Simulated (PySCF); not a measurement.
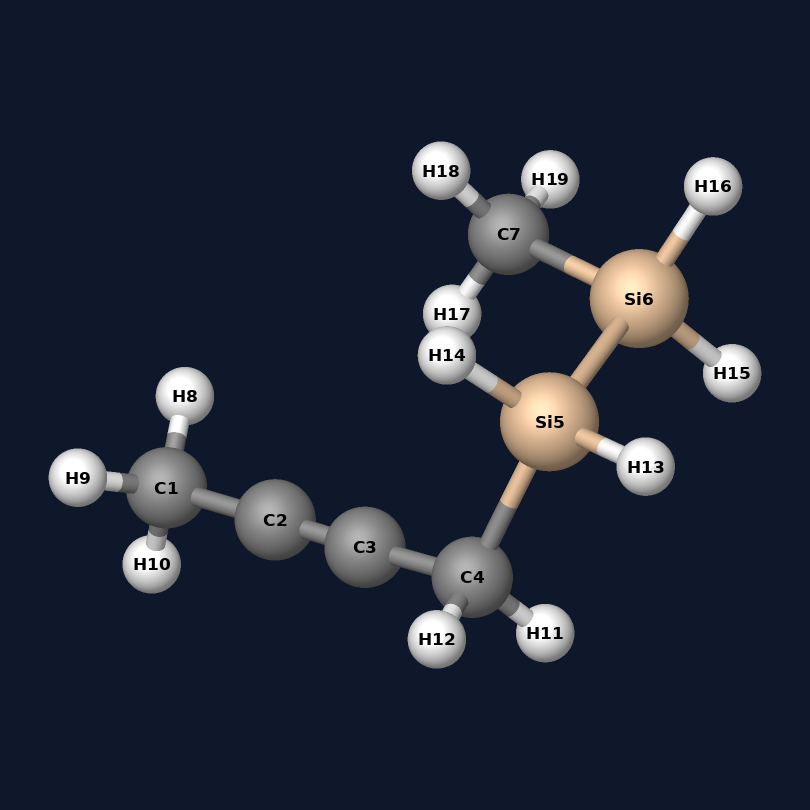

Every bond is drawn as one stick. The geometry was computed by an optimisation with GFN2-xTB. No frequency run is at hand to confirm it as a minimum. Level of theory: PBE0/pcSseg-1 (PySCF 2.14.0).

Question: Which bond between heavy atoms has the highest Mayer bond order?

Answer: C2–C3, 2.60, at a length of 1.199 Å.

List the Mayer bond orders of C1–C2, C2–C3, C3–C4, C4–Si5, Si5–Si6, Si6–C7 (bonds between heavy atoms, one of each equivalent set).

```
   bond  Mayer order  length (Å)
  C1–C2         1.23       1.449
  C2–C3         2.60       1.199
  C3–C4         1.14       1.443
 C4–Si5         0.87       1.920
Si5–Si6         0.92       2.315
 Si6–C7         0.96       1.900
```

The geometry is semi-empirical. Around Si such bond lengths and angles can be off by a tenth of an ångström or more and by several degrees, and values that hang on the shape move with them.

Time and hardware: the PBE0/pcSseg-1 NMR shielding run behind this (19 atoms in its input) took 76 s (wall time) on one thread of Arm Neoverse N1, with a peak memory of 0.86 GiB. The host was shared with other jobs.
